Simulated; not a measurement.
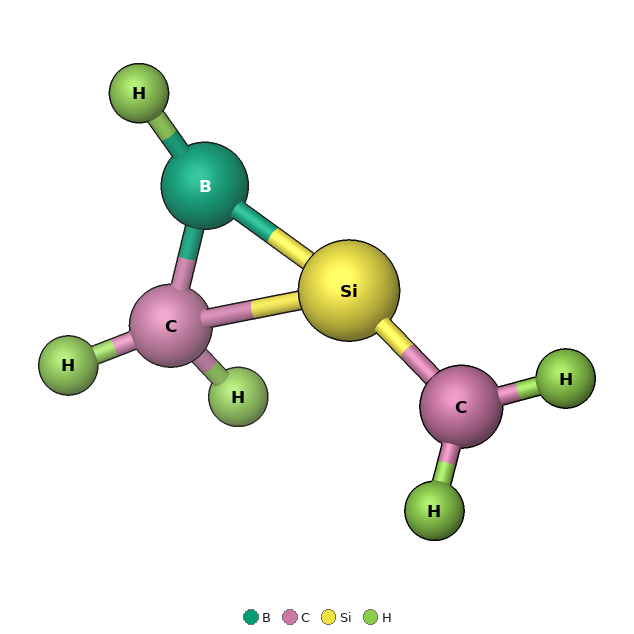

Ball-and-stick drawing of a structure. Every bond is drawn as one stick, whatever its order.

The geometry was computed by an optimisation with PBE0-D4/def2-TZVP. No frequency run is at hand to confirm it as a minimum.

> Which formula does it have?

C₂H₅BSi, 9 atoms: 2 carbon, 5 hydrogen, 1 boron and 1 silicon.

> How many sets of symmetry-equivalent atoms are there?

9: 1 B, 1 C, 1 Si, 1 C, 1 H, 1 H, 1 H, 1 H, 1 H.

> Count the bonded pairs by element.

4 C–H, 2 C–Si, 1 C–B, 1 B–H, 1 B–Si. Sticks follow a distance rule.

> What is the point group of this geometry?

C1.

Timing: the PBE0-D4/def2-TZVP run behind this (9 atoms in its input) took 45 s on 2 threads of Arm Neoverse V2. The host was shared, and the program was a development build.
